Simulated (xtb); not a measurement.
**GFN1-xTB run of TcNH2O3 (TcO3(NH2))**

Aim: the vertical ionisation energy of TcNH2O3 (TcO3(NH2)) at GFN1-xTB, from 2 runs. 

The results are computed with xtb 6.7.1.

2 further runs of the same task are left out: 2 set aside as unsound or not needed.

## 1. The molecule

The species is TcNH2O3 (7 atoms), meant as a singlet with charge 0. As SMILES, `[NH2][Tc](=[O])(=[O])=[O]`. Geometry: a GFN2-xTB relaxation, a rough one for these elements and not checked as a minimum.

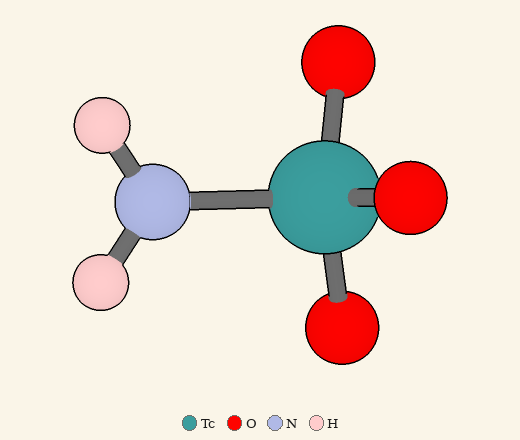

Viewed from a chosen angle; technetium teal, oxygen red, nitrogen light blue, hydrogen pink.

## 2. Energy and gradient at GFN1-xTB

File input.xyz:

```xyz
7
TcO3(NH2)
Tc     0.37661     0.65434     0.24336
O      0.31747     0.60015     1.88625
O      1.90092     0.48930    -0.33038
O     -0.51424     1.89829    -0.34355
N     -0.50915    -0.88717    -0.38955
H     -0.05381    -1.76919    -0.60422
H     -1.51780    -0.98571    -0.46191
```

Command:

```console
$ xtb input.xyz --gfn 1 --json --grad > xtb.out 2> xtb.err
```

Output:

```text
* xtb version 6.7.1
[...]
          :  # basis functions                  30          :
[...]
          :  # electrons                        32          :
[...]
          :  Hamiltonian                  GFN1-xTB          :
[...]
          :  net charge                          0          :
          :  unpaired electrons                  0          :
[...]
   *** convergence criteria satisfied after 19 iterations ***
[...]
         ::                     SUMMARY                     ::
         :::::::::::::::::::::::::::::::::::::::::::::::::::::
         :: total energy             -20.662645813932 Eh    ::
         :: gradient norm              0.032014210860 Eh/a0 ::
         :: HOMO-LUMO gap              2.312383011473 eV    ::
         ::.................................................::
         :: SCC energy               -20.789209346733 Eh    ::
         :: -> electrostatic           0.178422774787 Eh    ::
         :: repulsion energy           0.129068557346 Eh    ::
         :: dispersion energy         -0.002505024544 Eh    ::
         :: halogen bond corr.         0.000000000000 Eh    ::
         :: add. restraining           0.000000000000 Eh    ::
         :: total charge               0.000000000000 e     ::
         :::::::::::::::::::::::::::::::::::::::::::::::::::::
[...]
        16        2.0000           -0.5233250             -14.2404 (HOMO)
        17                         -0.4383465             -11.9280 (LUMO)
[...]
     #   Z sym  total        # sym  WBO       # sym  WBO       # sym  WBO
 ---------------------------------------------------------------------------
     1  43 Tc   7.154 --     3 O    1.975     4 O    1.957     2 O    1.891
                             5 N    1.261
     2   8 O    2.489 --     1 Tc   1.891     5 N    0.212     3 O    0.190
                             4 O    0.186
     3   8 O    2.481 --     1 Tc   1.975     4 O    0.221     2 O    0.190
     4   8 O    2.485 --     1 Tc   1.957     3 O    0.221     2 O    0.186
                             5 N    0.106
     5   7 N    3.387 --     1 Tc   1.261     7 H    0.864     6 H    0.864
                             2 O    0.212     4 O    0.106
     6   1 H    0.923 --     5 N    0.864
     7   1 H    0.923 --     5 N    0.864
 ---------------------------------------------------------------------------
[...]
          | TOTAL ENERGY              -20.662645813932 Eh   |
          | GRADIENT NORM               0.032014210860 Eh/α |
          | HOMO-LUMO GAP               2.312383011473 eV   |
           -------------------------------------------------
[...]
```

Standard error:

```text
normal termination of xtb
```

Wall time 0.043 s (1 thread of Intel Xeon Platinum 8259CL at 2.50GHz (Skylake/Cascade Lake), shared host).

## 3. The doublet cation

File struc.xyz:

```xyz
7
TcO3(NH2)
Tc     0.37661000     0.65434000     0.24336000
O      0.31747000     0.60015000     1.88625000
O      1.90092000     0.48930000    -0.33038000
O     -0.51424000     1.89829000    -0.34355000
N     -0.50915000    -0.88717000    -0.38955000
H     -0.05381000    -1.76919000    -0.60422000
H     -1.51780000    -0.98571000    -0.46191000
```

Command:

```console
$ xtb struc.xyz -c 1 --uhf 1 --grad --gfn 1 --json > struc.out 2> xtb.err
```

Output:

```text
* xtb version 6.7.1
[...]
          :  # basis functions                  30          :
[...]
          :  # electrons                        31          :
[...]
          :  Hamiltonian                  GFN1-xTB          :
[...]
          :  net charge                          1          :
          :  unpaired electrons                  1          :
[...]
   *** convergence criteria satisfied after 20 iterations ***
[...]
         ::                     SUMMARY                     ::
         :::::::::::::::::::::::::::::::::::::::::::::::::::::
         :: total energy             -19.997421468474 Eh    ::
         :: gradient norm              0.034361139474 Eh/a0 ::
         :: HOMO-LUMO gap              3.044542026976 eV    ::
         ::.................................................::
         :: SCC energy               -20.123985001275 Eh    ::
         :: -> electrostatic           0.295617524564 Eh    ::
         :: repulsion energy           0.129068557346 Eh    ::
         :: dispersion energy         -0.002505024544 Eh    ::
         :: halogen bond corr.         0.000000000000 Eh    ::
         :: add. restraining           0.000000000000 Eh    ::
         :: total charge               1.000000000000 e     ::
         :::::::::::::::::::::::::::::::::::::::::::::::::::::
[...]
        16        1.0016           -0.8070651             -21.9614 (HOMO)
        17                         -0.6951803             -18.9168 (LUMO)
[...]
     #   Z sym  total        # sym  WBO       # sym  WBO       # sym  WBO
 ---------------------------------------------------------------------------
     1  43 Tc   7.085 --     3 O    2.061     4 O    2.037     2 O    1.970
                             5 N    0.965
     2   8 O    2.596 --     1 Tc   1.970     4 O    0.225     3 O    0.224
                             5 N    0.171
     3   8 O    2.620 --     1 Tc   2.061     4 O    0.227     2 O    0.224
     4   8 O    2.616 --     1 Tc   2.037     3 O    0.227     2 O    0.225
                             5 N    0.114
     5   7 N    2.995 --     1 Tc   0.965     7 H    0.826     6 H    0.826
                             2 O    0.171     4 O    0.114
     6   1 H    0.872 --     5 N    0.826
     7   1 H    0.872 --     5 N    0.826
 ---------------------------------------------------------------------------
[...]
          | TOTAL ENERGY              -19.997421468474 Eh   |
          | GRADIENT NORM               0.034361139474 Eh/α |
          | HOMO-LUMO GAP               3.044542026976 eV   |
           -------------------------------------------------
[...]
```

Standard error:

```text
normal termination of xtb
```

It took 0.043 s on 1 thread of Intel Xeon Platinum 8259CL at 2.50GHz (Skylake/Cascade Lake), shared host.

## 4. Outcome

At GFN1-xTB:

```
                                          quantity         value
                     singlet TcNH2O3: total energy  -20.66265 Eh
                    singlet TcNH2O3: dipole moment        6.74 D
                      singlet TcNH2O3: HOMO energy     -14.24 eV
                      singlet TcNH2O3: LUMO energy     -11.93 eV
                    singlet TcNH2O3: HOMO–LUMO gap       2.31 eV
                singlet TcNH2O3: dispersion energy  -6.58 kJ/mol
         singlet TcNH2O3: largest force on an atom    1.199 eV/Å
                      doublet cation: total energy  -19.99742 Eh
       doublet cation: HOMO energy (partly filled)     -21.96 eV
                       doublet cation: LUMO energy     -18.92 eV
                 doublet cation: dispersion energy  -6.58 kJ/mol
          doublet cation: largest force on an atom    0.940 eV/Å
vertical ionisation energy (to the doublet cation)     18.102 eV
```

The vertical ionisation energy comes to 18.10 eV (417 kcal/mol). The largest force (singlet TcNH2O3) is 1.20 eV/Å: the shape isn't a stationary point for this species at this level. xTB total energies overstate such differences by several eV unless an empirical shift is taken off; none is applied here. Mulliken charges (doublet cation) run from -0.21 on O3 to +0.99 on Tc1.
